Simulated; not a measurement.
**Ta2NO: levels at named points**

Aim: the gap, band edges and levels at named points of Ta2NO.

Program: an electronic-structure code. Level of theory: DFT PBEsol, scalar-relativistic, plane waves, PAW. These are calculated values, not measurements.

That is the level of the relaxation; later steps name their own.

## Step 1: The system as given

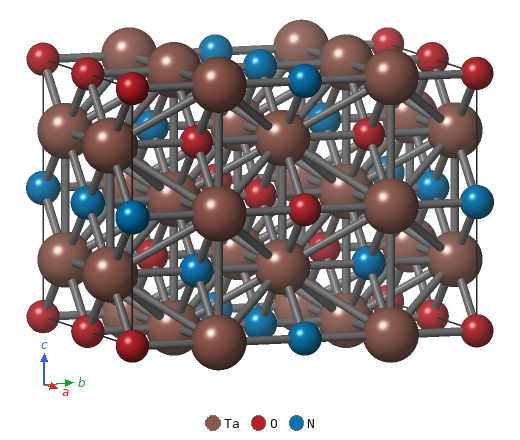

The starting structure, seen slightly off an axis (tantalum brown, oxygen red, nitrogen blue). Atoms on the faces are drawn again on the opposite ones. The cell drawn here is the conventional one.

Coordinates:

```xyz
16
Lattice="-4.3280 0.0000 4.3280 -4.3280 -4.3280 0.0000 0.0000 -4.3280 4.3280" Properties=species:S:1:pos:R:3 pbc="T T T"
Ta   -4.3280   -4.3280    2.1640
Ta   -2.1640   -2.1640    2.1640
Ta   -4.3280   -6.4920    4.3280
Ta   -2.1640   -4.3280    4.3280
Ta   -6.4920   -4.3280    4.3280
Ta   -4.3280   -2.1640    4.3280
Ta   -6.4920   -6.4920    6.4920
Ta   -4.3280   -4.3280    6.4920
O    -2.1640   -2.1640    0.0000
O     0.0000    0.0000    0.0000
O    -2.1640   -4.3280    2.1640
N     0.0000   -2.1640    2.1640
N    -4.3280   -2.1640    2.1640
O    -2.1640    0.0000    2.1640
N    -4.3280   -4.3280    4.3280
N    -2.1640   -2.1640    4.3280
```

## Step 2: A first look at the start

Contents of input.yaml:

```yaml
crystal:
  lattice:
    - [-4.32799629, 0.0, 4.32799629]
    - [-4.32799629, -4.32799629, 0.0]
    - [0.0, -4.32799629, 4.32799629]
  atoms:
    - { symbol: Ta, position: [0.25, 0.75, 0.25] }
    - { symbol: Ta, position: [0.25, 0.25, 0.25] }
    - { symbol: Ta, position: [0.25, 0.75, 0.75] }
    - { symbol: Ta, position: [0.25, 0.25, 0.75] }
    - { symbol: Ta, position: [0.75, 0.75, 0.25] }
    - { symbol: Ta, position: [0.75, 0.25, 0.25] }
    - { symbol: Ta, position: [0.75, 0.75, 0.75] }
    - { symbol: Ta, position: [0.75, 0.25, 0.75] }
    - { symbol: O, position: [0.0, 0.5, 0.0] }
    - { symbol: O, position: [0.0, 0.0, 0.0] }
    - { symbol: O, position: [0.0, 0.5, 0.5] }
    - { symbol: "N", position: [0.0, 0.0, 0.5] }
    - { symbol: "N", position: [0.5, 0.5, 0.0] }
    - { symbol: O, position: [0.5, 0.0, 0.0] }
    - { symbol: "N", position: [0.5, 0.5, 0.5] }
    - { symbol: "N", position: [0.5, 0.0, 0.5] }
basis:
  ecutwfc: 420
kpoints:
  mp_grid: { grid: [4, 4, 4] }
hamiltonian:
  xc: pbesol
scf:
  occupations: { method: gaussian, width: 0.1 }
output:
  forces: true
  stress: true
  eigenvalues: true
```

On the command line:

```
> dft run input.yaml --threads 4 --pin off --max-ram 10240MiB --backend cpu --events-out ev --progress --plain --runs-dir out
```

Log (excerpt; [...] marks lines left out):

```text
[...]
SCF converged after 7 iterations
Free energy (F): -82215.130535 eV
[...]
E sigma→0 (E₀):  -82215.102367 eV
Entropy (-TS):   -0.056334 eV (-3.521 meV/atom)
Fermi energy:    22.845449 eV
[...]
--- Forces (eV/Å), atoms counted from 1 ---
  atom   1  Ta     0.00000000    -0.00000000     0.72522644
  atom   2  Ta     0.00000000    -0.00000000     0.72522644
  atom   3  Ta    -0.85078739     0.85078739     0.00000000
  atom   4  Ta    -0.66107842     0.66107842     0.00000000
  atom   5  Ta     0.66107842    -0.66107842     0.00000000
  atom   6  Ta     0.85078739    -0.85078739     0.00000000
  atom   7  Ta     0.00000000    -0.00000000    -0.72522644
  atom   8  Ta     0.00000000     0.00000000    -0.72522644
[...]
--- Stress (GPa, compression-positive) ---
       16.704834       0.460232       0.000000
        0.460232      16.704834       0.000000
        0.000000      -0.000000      17.778148
  P = ⅓ Tr σ = 17.0626 GPa (170.626 kbar)
--- Band table (eV; the first three rows and the last of 18) ---
[...]
```

Wall time 12 s (4 threads of AMD EPYC (Zen 3), shared host); peak memory 0.77 GiB.

Read-out: pressure 17.1 GPa, largest force 1.20 eV/Å, gap on this mesh none (metal). Stress or forces are large, so a loose relaxation on a coarse mesh comes first.

## Step 3: A loose first relaxation

Edit input.yaml of step 2 so:

```diff
@@ -34 +34,6 @@
   eigenvalues: true
+relax:
+  adjacent_minimum: "off"
+  f_tol: 0.05
+  max_steps: 80
+  cell: { stress_tol: 0.5 }
```

On the command line:

```
> dft run input.yaml --threads 4 --pin off --max-ram 10240MiB --backend cpu --events-out ev --progress --plain --runs-dir out
```

Log:

```text
Warning: RAYON_NUM_THREADS=4 ignored (pool sized by the plan → 4); use --threads N
Engine: dft, x86_64-unknown-linux-gnu
Pseudopotentials: kind: paw
Pseudopotential: Ta, paw, valence charge 13, recommended cutoff 420 eV (normal), Ta.paw
Pseudopotential: O, paw, valence charge 6, recommended cutoff 420 eV (normal), O.paw
Pseudopotential: N, paw, valence charge 5, recommended cutoff 420 eV (normal), N.paw
Functional definition: PBEsol
  exchange = pbesol_x
  correlation = pbesol_c
Crystal: 16 atoms, lattice volume = 162.140 Å³
Basis set: ecut = 420 eV, 3143 PW (Γ), exchange–correlation on 90×90×90 points (8 copies of the dense FFT grid, shifted against one another)
Bands: 90, of which v1, the nominal top of the filled ones, is band 74 counted from 1 (73 counted from 0)
Symmetry: 8 space group operations
Space group: Imma (ITA 74), of the structure as read, at distance tolerance 5.5e-5 Å
k-points: 18 of 64
Non-local potential: Ta, projectors of the file, l = 0: 3, l = 1: 2, l = 2: 2, l = 3: 1
Non-local potential: O, projectors of the file, l = 0: 2, l = 1: 2, l = 2: 1
Non-local potential: N, projectors of the file, l = 0: 2, l = 1: 2, l = 2: 1
PAW form: soft (Blöchl's): semilocal exchange-correlation on the pseudo side does not see the compensation charge
PAW frozen core: Ta, regenerated for the run's functional, and the local potential with it (the file was generated under x = pbe(κ = 0.804, μ = 0.2195149727645171), c = pbe(β = 0.06672455060314922))
PAW frozen core: O, regenerated for the run's functional, and the local potential with it (the file was generated under x = pbe(κ = 0.804, μ = 0.2195149727645171), c = pbe(β = 0.06672455060314922))
PAW frozen core: N, regenerated for the run's functional, and the local potential with it (the file was generated under x = pbe(κ = 0.804, μ = 0.2195149727645171), c = pbe(β = 0.06672455060314922))
PAW one-centre angular grid: Ta, 590 points (default); XC on 64 Gauss nodes
PAW one-centre angular grid: O, 110 points (default); XC on 64 Gauss nodes
PAW one-centre angular grid: N, 110 points (default); XC on 64 Gauss nodes
Initial density: superposition of atomic densities (neutral atoms: chi_scale 0, normalization atom), corrected by the library's trained network
Initial wavefunctions: pseudopotential atomic-orbital guess
Functional: x = pbesol(κ = 0.804, μ = 0.12345679012345678), c = pbesol(β = 0.046)
SCF iter   1: F=—  HF=-82215.288701 eV  |F-HF|=—  |Δ(HF+E_count)|=         —  Δρ=2.02e-2  dr2=6.53e-1  ethr=1.77e-3  ⟨swp⟩=5.9  Hψ=6200  notcnv=0
preconditioner: auto → Kerker (q_TF=auto, 2.687 Å⁻¹)  [metal: Δε(μ)=0.047 eV  Ē_g=10.503 eV  σ=0.100 eV  W_gap=0.26  n_scr=58 (ndim 8)  ℏωp=26.7 eV  f_vac=0.000  D(μ)=10.99/eV (n_scr^D=112)]
SCF iter   2: F=—  HF=-82215.154571 eV  |F-HF|=—  |Δ(HF+E_count)|=   1.34e-1  Δρ=6.89e-3  dr2=1.03e-1  ethr=4.41e-4  ⟨swp⟩=2.0  Hψ=2571  notcnv=0  defer=73
SCF iter   3: F=—  HF=-82215.132663 eV  |F-HF|=—  |Δ(HF+E_count)|=   2.19e-2  Δρ=1.96e-3  dr2=8.02e-3  ethr=6.95e-5  ⟨swp⟩=2.0  Hψ=2173  notcnv=0  defer=73
SCF iter   4: F=—  HF=-82215.130450 eV  |F-HF|=—  |Δ(HF+E_count)|=   2.21e-3  Δρ=3.60e-4  dr2=3.58e-4  ethr=5.42e-6  ⟨swp⟩=2.0  Hψ=2092  notcnv=0  defer=73
SCF iter   5: F=—  HF=-82215.130370 eV  |F-HF|=—  |Δ(HF+E_count)|=   8.02e-5  Δρ=1.37e-4  dr2=3.22e-5  ethr=2.42e-7  ⟨swp⟩=2.0  Hψ=2185  notcnv=0  defer=73
SCF iter   6: F=—  HF=-82215.130535 eV  |F-HF|=—  |Δ(HF+E_count)|=   1.65e-4  Δρ=3.14e-5  dr2=2.02e-6  ethr=2.17e-8  ⟨swp⟩=2.0  Hψ=2377  notcnv=0  defer=127
SCF iter   7: F=-82215.130535 eV  HF=-82215.130535 eV  |F-HF|=5.26e-8  |Δ(HF+E_count)|=   3.59e-7  Δρ=7.90e-6  dr2=8.31e-8  ethr=6.76e-11  ⟨swp⟩=9.7  Hψ=8222  notcnv=0
SCF 1 converged in 7 iterations: F = -82215.130535 eV  dr2 = 8.31e-8
relax step   1: F+E_penalty+E_count = -82215.13053468 eV  Δ(F+E_penalty+E_count) = +0.000e0 eV  max|allowed force component| = 8.508e-1 eV/Å  Δτ_max = 0.0000 Å  P = +17.063 GPa  Ω = 162.140 Å³  (7 SCF iters, dr2 threshold 1.00e-7 eV, accepted)
[... from here on, the SCF cycles and remarks between the steps are left out ...]
relax step   2: F+E_penalty+E_count = -82215.68765013 eV  Δ(F+E_penalty+E_count) = -5.571e-1 eV  max|allowed force component| = 5.898e-1 eV/Å  Δτ_max = 0.0441 Å  P = -3.301 GPa  Ω = 172.293 Å³  energy of the carried Pulay correction = -3.690e-2 eV  (6 SCF iters, dr2 threshold 1.60e-6 eV, accepted)
relax step   3: F+E_penalty+E_count = -82215.79587703 eV  Δ(F+E_penalty+E_count) = -1.082e-1 eV  max|allowed force component| = 4.257e-1 eV/Å  Δτ_max = 0.0246 Å  P = -1.606 GPa  Ω = 171.599 Å³  energy of the carried Pulay correction = -3.445e-2 eV  (6 SCF iters, dr2 threshold 1.60e-6 eV, accepted)
relax step   4: F+E_penalty+E_count = -82216.11381015 eV  Δ(F+E_penalty+E_count) = -3.179e-1 eV  max|allowed force component| = 2.088e-1 eV/Å  Δτ_max = 0.0805 Å  P = +3.121 GPa  Ω = 170.114 Å³  energy of the carried Pulay correction = -2.917e-2 eV  (7 SCF iters, dr2 threshold 1.60e-6 eV, accepted)
relax step   5: F+E_penalty+E_count = -82216.43388850 eV  Δ(F+E_penalty+E_count) = -3.201e-1 eV  max|allowed force component| = 1.526e0 eV/Å  Δτ_max = 0.0474 Å  P = +5.722 GPa  Ω = 169.481 Å³  energy of the carried Pulay correction = -2.690e-2 eV  (7 SCF iters, dr2 threshold 1.60e-6 eV, accepted)
relax step   6: F+E_penalty+E_count = -82216.67608781 eV  Δ(F+E_penalty+E_count) = -2.422e-1 eV  max|allowed force component| = 5.187e-1 eV/Å  Δτ_max = 0.0873 Å  P = -5.947 GPa  Ω = 173.511 Å³  energy of the carried Pulay correction = -4.118e-2 eV  (7 SCF iters, dr2 threshold 1.60e-6 eV, accepted)
relax step   7: F+E_penalty+E_count = -82216.80223945 eV  Δ(F+E_penalty+E_count) = -1.262e-1 eV  max|allowed force component| = 1.358e-1 eV/Å  Δτ_max = 0.0393 Å  P = +0.344 GPa  Ω = 170.421 Å³  energy of the carried Pulay correction = -3.026e-2 eV  (6 SCF iters, dr2 threshold 1.60e-6 eV, accepted)
relax step   8: F+E_penalty+E_count = -82216.80147304 eV  Δ(F+E_penalty+E_count) = +7.664e-4 eV  max|allowed force component| = 2.323e-1 eV/Å  Δτ_max = 0.0459 Å  P = +0.222 GPa  Ω = 170.396 Å³  energy of the carried Pulay correction = -3.017e-2 eV  (6 SCF iters, dr2 threshold 1.60e-6 eV, rejected (line search))
relax step   9: F+E_penalty+E_count = -82216.82037037 eV  Δ(F+E_penalty+E_count) = -1.813e-2 eV  max|allowed force component| = 1.880e-2 eV/Å  Δτ_max = 0.0149 Å  P = -0.028 GPa  Ω = 170.514 Å³  energy of the carried Pulay correction = -3.059e-2 eV  (7 SCF iters, accepted)
relax step  10: F+E_penalty+E_count = -82217.01707003 eV  Δ(F+E_penalty+E_count) = -1.967e-1 eV  max|allowed force component| = 1.736e-2 eV/Å  Δτ_max = 0.0000 Å  P = +1.242 GPa  Ω = 170.514 Å³  stress off target by 2.87e0 GPa  SCF on the basis re-selected at this cell (its energy is not comparable with the rows above)  (6 SCF iters)
relax step  11: F+E_penalty+E_count = -82217.02416972 eV  Δ(F+E_penalty+E_count) = -7.100e-3 eV  max|allowed force component| = 1.884e-3 eV/Å  Δτ_max = 0.0037 Å  P = +0.337 GPa  Ω = 171.035 Å³  energy of the carried Pulay correction = -1.834e-3 eV  (6 SCF iters, dr2 threshold 1.60e-6 eV, accepted)
relax step  12: F+E_penalty+E_count = -82217.02382561 eV  Δ(F+E_penalty+E_count) = +3.441e-4 eV  max|allowed force component| = 1.170e-3 eV/Å  Δτ_max = 0.0005 Å  P = +0.005 GPa  Ω = 171.228 Å³  energy of the carried Pulay correction = -2.541e-3 eV  (6 SCF iters, dr2 threshold 7.78e-7 eV, accepted)
relax step  13: F+E_penalty+E_count = -82217.02689694 eV  Δ(F+E_penalty+E_count) = -3.071e-3 eV  max|allowed force component| = 1.176e-3 eV/Å  Δτ_max = 0.0000 Å  P = +0.011 GPa  Ω = 171.228 Å³  stress off target by 4.39e-2 GPa  SCF on the basis re-selected at this cell (its energy is not comparable with the rows above)  (7 SCF iters)
basis re-selected at this cell: Δ(F+E_penalty+E_count) = -3.071e-3 eV, ΔP = +0.006 GPa vs the last step (what re-selecting the basis moved, of the pressure what is left beyond the Pulay correction that the steps carried, after the strain that the cell walked since its last selection, with what the two solves' SCF thresholds leave and, on support functions, any second-order correction that the steps lacked; it is no measure of the basis error at this ecutwfc). This SCF's stress stands 4.39e-2 GPa from its target on what of the cell is left free (relax.cell.stress_tol is 5.00e-1 GPa) and its largest allowed force component is 1.18e-3 eV/Å (relax.f_tol is 5.00e-2 eV/Å): within both
SCF converged after 7 iterations
Free energy (F): -82217.026897 eV
Harris-Foulkes:  -82217.026897 eV  (|F-HF|=1.46e-11)
Internal energy: -82217.004965 eV  (E = F + TS)
E sigma→0 (E₀):  -82217.015931 eV
Entropy (-TS):   -0.021932 eV (-1.371 meV/atom)
Fermi energy:    21.328416 eV
--- Per-component energies (eV) ---
  E_band       = -386.206801
  E_kinetic    = 4190.464570
  E_local      = -5148.259348  (includes V_loc(G=0)·N_el)
  E_nonlocal   = 518.568366
  E_hartree    = 1762.484528
  E_xc         = -2277.338869
  E_vxc        = -2324.771831  (∫ρ·V_xc dr)
  E_paw        = -67284.406561  (= ΣΔE_a)
  E_vpaw       = -1147.188551  (= ΣTr[D̂ρ^β])
  E_aug_tail   = 0.010936  (compensation charges beyond the density's cutoff)
  E_ewald      = -13980.491307
  E_core_change = 1.962719  (= ΣΔE_core)
  E_smearing   = -0.021932  (= −TS)
  E_closure    = -0.000000  (closes the sum)
  Σ components = -82217.026897   (vs F -82217.026897, Δ=0.00e0)
--- Forces (eV/Å), atoms counted from 1 ---
  atom   1  Ta    -0.00000000    -0.00000000     0.00069150
  atom   2  Ta    -0.00000000    -0.00000000     0.00069150
  atom   3  Ta    -0.00001991     0.00001991    -0.00000000
  atom   4  Ta    -0.00117610     0.00117610    -0.00000000
  atom   5  Ta     0.00117610    -0.00117610     0.00000000
  atom   6  Ta     0.00001991    -0.00001991     0.00000000
  atom   7  Ta     0.00000000     0.00000000    -0.00069150
  atom   8  Ta     0.00000000     0.00000000    -0.00069150
  atom   9  O      0.00000000     0.00000000     0.00000000
  atom  10  O     -0.00000000    -0.00000000    -0.00000000
  atom  11  O      0.00000000     0.00000000    -0.00000000
  atom  12  N      0.00000000    -0.00000000     0.00000000
  atom  13  N     -0.00000000     0.00000000     0.00000000
  atom  14  O     -0.00000000     0.00000000     0.00000000
  atom  15  N      0.00000000     0.00000000    -0.00000000
  atom  16  N      0.00000000     0.00000000     0.00000000
  max |Σ_I F_I| component: 1.30e-18 eV/Å
--- Stress (GPa, compression-positive) ---
        0.014974       0.028946       0.000000
        0.028946       0.014974       0.000000
        0.000000       0.000000       0.002661
  P = ⅓ Tr σ = 0.0109 GPa (0.109 kbar)
--- Band table (eV; the first three rows and the last of 18) ---
  k-point 0: bands = ["-47.9621", "-47.9391", "-47.9057", "-47.8919", "-47.8447", "-47.8409", "-47.7774", "-47.7727", "-15.2499", "-15.1407", "-15.1396", "-15.0322", "-15.0097", "-15.0025", "-14.9877", "-14.7792", "-14.5323", "-14.5319", "-14.5079", "-14.4837", "-14.4796", "-14.4460", "-14.4283", "-14.3860", "-14.3580", "-14.2897", "-14.2610", "-14.2226", "-13.9545", "-13.8499", "-13.8220", "-13.7554", "-1.4998", "-0.3215", "-0.2099", "-0.0874", "3.8620", "4.4956", "4.5223", "5.8900", "10.3182", "10.3748", "10.5979", "10.8893", "12.0546", "12.1891", "12.4580", "12.9010", "13.3239", "13.3620", "13.4081", "13.7364", "13.8852", "14.1745", "14.9432", "15.1812", "15.2823", "15.3302", "15.3853", "15.7137", "15.9788", "16.0001", "16.0671", "16.6317", "16.8204", "17.0335", "17.3635", "17.6991", "18.2251", "19.8914", "19.9147", "21.2554", "21.2557", "21.7531", "21.8994", "21.9026", "21.9382", "22.0518", "22.4613", "22.5806", "22.8287", "23.2875", "23.4621", "23.4666", "23.4688", "24.0609", "24.2253", "24.2507", "24.4152", "24.5766"]
[... 3 lines left out ...]
--- Relaxed structure (11 steps of the walk, 10 accepted, 2 SCFs on fresh bases) ---
  F+E_penalty+E_count = -82217.02689694 eV   max|allowed force component| = 1.176e-3 eV/Å   (the final SCF, on the basis selected at the relaxed cell)
  cell:  # Å, volume = 171.2285 Å³
    - [-4.455272689260966, -0.4928379492668745, 4.366610376581758]
    - [-4.948110638527841, -4.948110638527841, -4.5858348296060313e-33]
    - [-0.4928379492668745, -4.455272689260966, 4.366610376581758]
  atoms:
    - { symbol: Ta, position: [0.26039678365069024, 0.73960321634931, 0.26039678365069024] }
    - { symbol: Ta, position: [0.26039678365069024, 0.23960321634930987, 0.26039678365069024] }
    - { symbol: Ta, position: [0.2660976364596872, 0.7500000000000004, 0.7339023635403128] }
    - { symbol: Ta, position: [0.25652591871184377, 0.2500000000000002, 0.7434740812881562] }
    - { symbol: Ta, position: [0.7434740812881564, 0.7500000000000004, 0.2565259187118436] }
    - { symbol: Ta, position: [0.7339023635403128, 0.2500000000000001, 0.26609763645968715] }
    - { symbol: Ta, position: [0.73960321634931, 0.7603967836506904, 0.73960321634931] }
    - { symbol: Ta, position: [0.73960321634931, 0.2603967836506902, 0.73960321634931] }
    - { symbol: O, position: [1.2525451731446632e-19, 0.5000000000000001, 1.2525451731446632e-19] }
    - { symbol: O, position: [2.03538590636009e-19, -1.5030542077736005e-19, 4.697044399292439e-20] }
    - { symbol: O, position: [0.0, 0.5000000000000001, 0.5] }
    - { symbol: N, position: [-5.551115123125783e-17, 5.551115123125783e-17, 0.5] }
    - { symbol: N, position: [0.5, 0.5000000000000001, 0.0] }
    - { symbol: O, position: [0.5, 5.551115123125783e-17, -5.551115123125783e-17] }
    - { symbol: N, position: [0.5, 0.5000000000000002, 0.5] }
    - { symbol: N, position: [0.5, 1.1102230246251565e-16, 0.5] }
```

Run time: 2.5 min. Hardware: 4 threads of AMD EPYC (Zen 3), shared host; peak memory 0.84 GiB.

Relaxation path:

```
step  energy from step 1 (eV/cell)  largest force component (eV/Å)  pressure (GPa)  volume (Å³)
   1                        0.0000                          0.8508           17.06       162.14
   2                       -0.5571                          0.5898           -3.30       172.29
   3                       -0.6653                          0.4257           -1.61       171.60
   4                       -0.9833                          0.2088            3.12       170.11
   5                       -1.3034                          1.5257            5.72       169.48
   6                       -1.5456                          0.5187           -5.95       173.51
   7                       -1.6717                          0.1358            0.34       170.42
   8                       -1.6709                          0.2323            0.22       170.40
   9                       -1.6898                          0.0188           -0.03       170.51
  10                       -1.8865                          0.0174            1.24       170.51
  11                       -1.8936                          0.0019            0.34       171.03
  12                       -1.8933                          0.0012            0.00       171.23
  13                       -1.8964                          0.0012            0.01       171.23
```

Step 1 is the start. Steps 10, 13 each repeat the geometry before them on a plane-wave basis chosen anew, so the energy can jump there without any move. Step 8 was tried and not accepted.

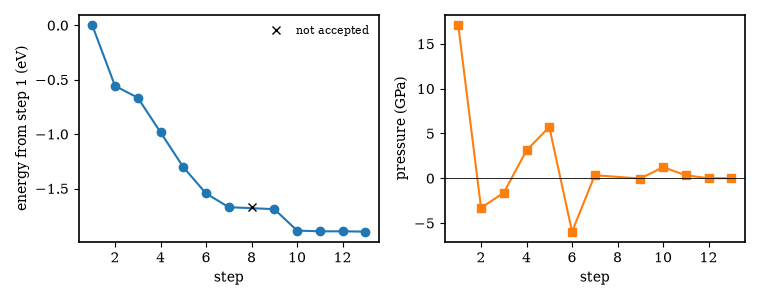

Energy and pressure along the relaxation.

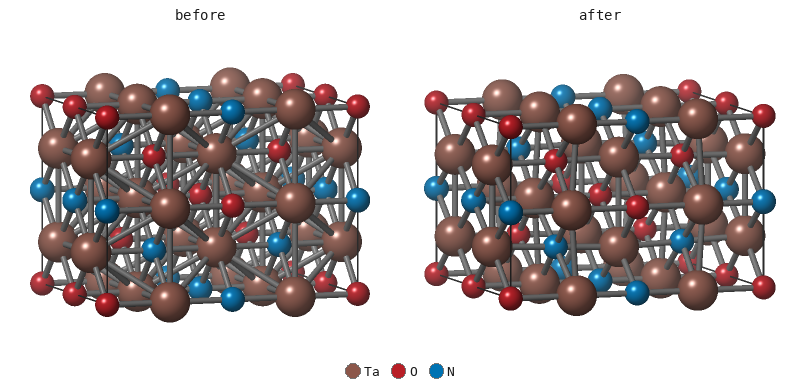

Before and after, at one scale.

Lengths and angles in the start's conventional setting:

|  | before | after | change |
| --- | --- | --- | --- |
| a (Å) | 6.121 | 6.998 | +14.3 % |
| b (Å) | 8.656 | 8.733 | +0.9 % |
| c (Å) | 6.121 | 5.604 | -8.4 % |
| volume (Å³/atom) | 10.13 | 10.70 | +5.6 % |
| shortest distance (Å) | 2.164 | 2.093 | -3.3 % |
| space group (0.01 Å) | Imma | Imma | same |

The run keeps the 8 symmetry operations of the start, so it could not have lowered the symmetry.

(Part 1 of 2 ends here.)
